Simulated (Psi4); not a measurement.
# UHF/CBS (density fitting, extrapolation scf/aug-cc-pv[dt]z) run of PH3F+ (SMILES F[PH3+])

Aim: the vertical ionisation energy of PH3F+ at UHF/CBS (density fitting, extrapolation scf/aug-cc-pv[dt]z), from 2 runs. 

The results are computed with Psi4 1.11.

9 further runs of the same task are left out: 4 that didn't finish, 5 set aside as unsound or not needed.

### Step 1. Starting point

PH3F+ has 5 atoms, charge +1, and is taken as a singlet. As SMILES, `F[PH3+]`. The coordinates come from a GFN2-xTB relaxation.

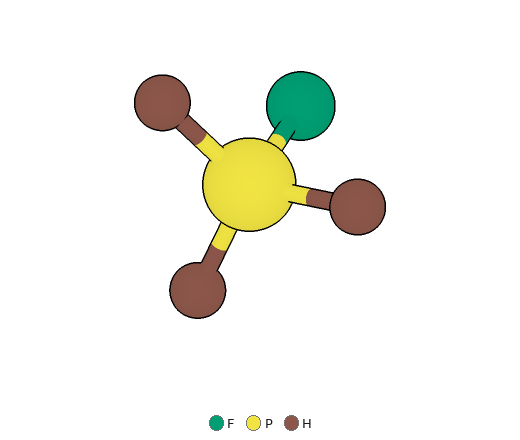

The structure, seen from a chosen angle (fluorine teal, phosphorus yellow, hydrogen brown).

### Step 2. The energy at UHF/CBS (density fitting, extrapolation scf/aug-cc-pv[dt]z)

calc.dat reads:

```
memory 1600 mb

molecule geom {
  1 1
  F     -1.365490     0.250400     0.341100
  P      0.122590    -0.022380    -0.030680
  H      0.038180    -0.428620    -1.349370
  H      0.486130    -1.008290     0.868130
  H      0.718590     1.208890     0.170830
  units angstrom
}

set globals {
  reference   uhf
  freeze_core true
}

energy('scf/aug-cc-pv[dt]z')
```

On the command line:

```bash
$ psi4 -n 1 calc.dat calc.out
```

calc.out:

```text
[...]
  Running in c1 symmetry.
[...]
  Nuclear repulsion =   69.970916065735366
[...]
  Multiplicity = 1
[...]
  Nalpha       = 13
  Nbeta        = 13
[...]
    Number of basis functions: 165
[...]
   @DF-UHF iter   1:  -441.63943656605943    8.19611e-02   2.07358e-03 ADIIS/DIIS
[...]
   @DF-UHF iter   7:  -441.65614515165578   -4.75781e-08   3.69486e-07 DIIS
[...]
   @S^2 Observed:                1.776356839E-15
[...]
    Orbital Energies [Eh]
    ---------------------
    Alpha Occupied:
       1A    -80.364206     2A    -26.584579     3A     -7.895307
       4A     -5.792439     5A     -5.790371     6A     -5.790369
       7A     -1.889844     8A     -1.194569     9A     -0.971616
      10A     -0.971593    11A     -0.960999    12A     -0.837506
      13A     -0.837446
    Alpha Virtual:
      14A     -0.164201    15A     -0.123947    16A     -0.087801
      17A     -0.087751    18A     -0.077654    19A     -0.077649
      20A     -0.035113    21A     -0.000926    22A      0.008958
      23A      0.008979    24A      0.037261    25A      0.059620
[...]
  @DF-UHF Final Energy:  -441.65614515165578
   => Energetics <=
    Nuclear Repulsion Energy =             69.9709160657353664
    One-Electron Energy =                -743.4924925670674156
    Two-Electron Energy =                 231.8654313496762143
    Total Energy =                       -441.6561451516557781
  UHF NO Occupations:
  HONO-2 :   11  A 2.0000000
  HONO-1 :   12  A 2.0000000
[...]
 Multipole Moments:
 ------------------------------------------------------------------------------------
     Multipole            Electronic (a.u.)      Nuclear  (a.u.)        Total (a.u.)
 ------------------------------------------------------------------------------------
 L = 1.  Multiply by 2.5417464519 to convert [e a0] to [Debye]
 Dipole X            :         -1.0649225            2.7146466            1.6497242
 Dipole Y            :          0.1957489           -0.4980448           -0.3022959
 Dipole Z            :          0.2659279           -0.6779743           -0.4120464
 Magnitude           :                                                    1.7270654
[...]
```

Wall time 6.3 s (1 thread of AMD EPYC 7B13 (Zen 3), shared host); peak memory 0.37 GiB.

### Step 3. Doublet [PH3F]2+ at the same level

fh3p.dat reads:

```
memory 1600 MB

molecule {
  2 2
  F     -1.365490     0.250400     0.341100
  P      0.122590    -0.022380    -0.030680
  H      0.038180    -0.428620    -1.349370
  H      0.486130    -1.008290     0.868130
  H      0.718590     1.208890     0.170830
}

set reference uhf
set freeze_core true
set maxiter 100
set soscf true
set soscf_start_convergence 0.001

E, wfn = energy("scf/aug-cc-pv[dt]z", return_wfn=True)
```

On the command line:

```bash
$ psi4 -i fh3p.dat -o fh3p.out -n 1
```

fh3p.out:

```text
[...]
  Running in c1 symmetry.
[...]
  Nuclear repulsion =   69.970916065735366
[...]
  Multiplicity = 2
[...]
  Nalpha       = 13
  Nbeta        = 12
[...]
    Number of basis functions: 165
[...]
   @DF-UHF iter   1:  -440.78202172965757    9.39376e-01   2.48169e-03 DIIS/ADIIS
[...]
   @DF-UHF iter  13:  -440.89013868689983   -9.17622e-07   9.75835e-07 SOSCF, nmicro=conv
[...]
   @S^2 Observed:                7.628947416E-01
[...]
    Orbital Energies [Eh]
    ---------------------
    Alpha Occupied:
       1A    -80.655396     2A    -27.157978     3A     -8.192107
       4A     -6.089889     5A     -6.085239     6A     -6.084560
       7A     -2.447416     8A     -1.585806     9A     -1.566990
      10A     -1.464848    11A     -1.366883    12A     -1.156278
      13A     -1.135103
    Alpha Virtual:
      14A     -0.431408    15A     -0.330125    16A     -0.326372
      17A     -0.318284    18A     -0.239593    19A     -0.236251
      20A     -0.231637    21A     -0.201515    22A     -0.190528
      23A     -0.187211    24A     -0.139531    25A     -0.137777
[...]
  @DF-UHF Final Energy:  -440.89013868689983
   => Energetics <=
    Nuclear Repulsion Energy =             69.9709160657353664
    One-Electron Energy =                -733.6565288945746488
    Two-Electron Energy =                 222.7954741419395077
    Total Energy =                       -440.8901386868998316
  UHF NO Occupations:
  HONO-2 :   11  A 1.9987814
  HONO-1 :   12  A 1.9955775
[...]
 Multipole Moments:
 ------------------------------------------------------------------------------------
     Multipole            Electronic (a.u.)      Nuclear  (a.u.)        Total (a.u.)
 ------------------------------------------------------------------------------------
 L = 1.  Multiply by 2.5417464519 to convert [e a0] to [Debye]
 Dipole X            :         -1.5621591            2.7146466            1.1524875
 Dipole Y            :          0.2351329           -0.4980448           -0.2629119
 Dipole Z            :          0.4487731           -0.6779743           -0.2292012
 Magnitude           :                                                    1.2041110
[...]
```

It took 24 s on 1 thread of AMD EPYC 7B13 (Zen 3), shared host; peak memory 0.37 GiB.

### Step 4. Results

At UHF/CBS (density fitting, extrapolation scf/aug-cc-pv[dt]z):

| quantity | value |
| --- | --- |
| singlet PH3F+: total energy | -441.72737 Eh |
| doublet [PH3F]2+: total energy | -440.96096 Eh |
| doublet [PH3F]2+: ⟨S²⟩ of the reference determinant | 0.763 |
| vertical ionisation energy (to the doublet dication) | 20.855 eV |

What this shows: The vertical ionisation energy comes to 20.86 eV (481 kcal/mol).
